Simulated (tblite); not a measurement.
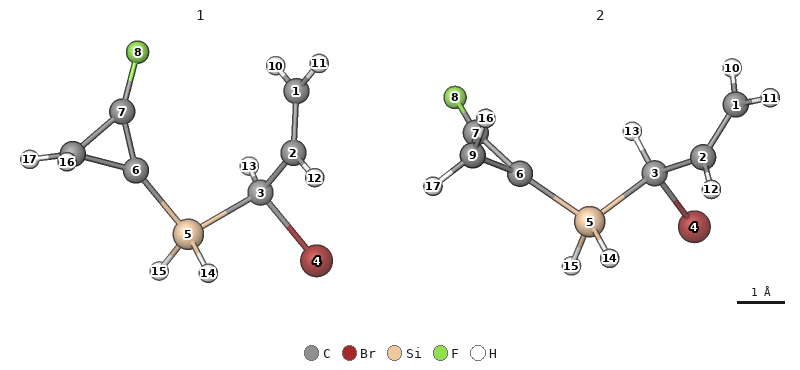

Two geometries of C6H8BrFSi, drawn at one scale. One is the start of a relaxation, the other its converged end. A ball-and-stick model, seen at a tilt.

Method: GFN2-xTB geometry optimisation, gas phase in tblite 0.8.0. 

**Which geometry has the lower energy?**

Structure 1 is the relaxed one. The largest move after the best rigid fit is that of F8, 2.58 Å. Largest moves by element: F 2.58 Å, H 1.33 Å, C 1.29 Å, Br 1.06 Å, Si 0.28 Å. Some distances before and after: C7–F8 1.368 → 1.315 Å, C3–Si5 1.869 → 1.920 Å, C6–C9 1.493 → 1.543 Å, C3–Br4 1.943 → 1.984 Å. Among the angles between lasting bonds that change: F8–C7–C9 153.2° → 143.2°, Br4–C3–H13 113.4° → 104.8°, C7–C9–H16 112.8° → 119.9°. Among other motions, torsion angles change about Si5–C6 by about 55°, C3–Si5 by about 35°, C2–C3 by about 35°. After 210 geometry steps the energy has fallen by 0.620 eV.

The GFN2-xTB geometry optimisation behind this (17 atoms in its input) took 3.5 s (wall time) on one thread of Arm Neoverse N1, with a peak memory of 0.18 GiB. The host was shared, so the time is rough.
